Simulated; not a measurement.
**Single-point calculation of C2H6InN**

System: C2H6InN.
Method: RKS wB97M-V/def2-mTZVPP.

The geometry was changed on purpose from one at this level: PBE-D4/def2-SVP.

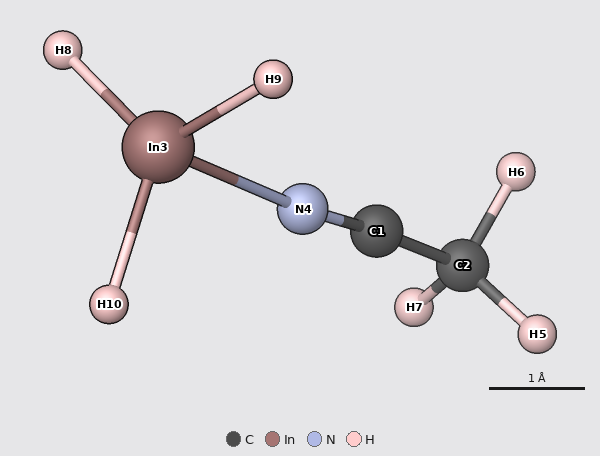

**Figure 1.** The structure (ball-and-stick view, seen at a tilt; atoms are numbered from 1 in the order of the input). Sticks mark near contacts.

The input
```yaml
crystal:
  periodic: [false, false, false]
  atoms:
    - {symbol: C, position_ang: [-0.006741, -0.008577, 0.913503]}
    - {symbol: C, position_ang: [-0.005004, -0.033572, 2.361380]}
    - {symbol: In, position_ang: [0.027293, 0.005794, -2.692553]}
    - {symbol: N, position_ang: [-0.032483, -0.056849, -0.293236]}
    - {symbol: H, position_ang: [-1.060696, -0.081873, 2.760983]}
    - {symbol: H, position_ang: [0.512405, 0.970499, 2.786578]}
    - {symbol: H, position_ang: [0.538283, -0.858392, 2.738332]}
    - {symbol: H, position_ang: [1.765269, 0.022458, -2.841129]}
    - {symbol: H, position_ang: [-0.883062, 1.493953, -2.866405]}
    - {symbol: H, position_ang: [-0.856988, -1.518464, -2.898379]}
basis:
  gaussian: {orbitals: def2-mTZVPP}
hamiltonian: {xc: {name: wB97M-V}}
charge: 1
output: {forces: true}
```

Launched with:
```bash
dft run in.yaml --threads 2 --pin off --events-out ev --progress --plain --max-ram 4352MiB
```

Log
```
Error: YAML parse error: error: line 17 column 1: unknown field `charge`, expected one of crystal, accuracy, basis, kpoints, hamiltonian, magnetization, projection, total_charge, correlation, batch, efield, external_charges, scf, relax, neb, saddle, md, ramp, phonons, dielectric, real_time, elastic, magnetic_configurations, gw, evaluate, workflow, output, checkpoint, execution
  --> <input>:17:1
   |
15 |   gaussian: {orbitals: def2-mTZVPP}
16 | hamiltonian: {xc: {name: wB97M-V}}
17 | charge: 1
   | ^ unknown field `charge`, expected one of crystal, accuracy, basis, kpoints, hamiltonian, magnetization, projection, total_charge, correlation, batch, efield, external_charges, scf, relax, neb, saddle, md, ramp, phonons, dielectric, real_time, elastic, magnetic_configurations, gw, evaluate, workflow, output, checkpoint, execution
18 | output: {forces: true}
   |
```

Outcome

- outcome: refused by the program
- hardware: 2 threads of Arm Neoverse V1, 23 GiB of memory available, shared host

Diagnosis

The input was spoiled on purpose: key. The program refused the input: “YAML parse error: error: line 17 column 1: unknown field `charge`, expected one of crystal, accuracy, basis, kpoints, hamiltonian, magnetization, projection, total_charge, correlation, batch, efield, external_charges, scf, relax, neb, saddle, md, ramp, phonons, dielectric, real_time, elastic, magnetic_configurations, …”

Time and hardware: the run behind this (10 atoms in its input) lasted 0.05 s of wall time on 2 threads of Arm Neoverse V1. The machine was shared, so the time is rough. The program was a development build.
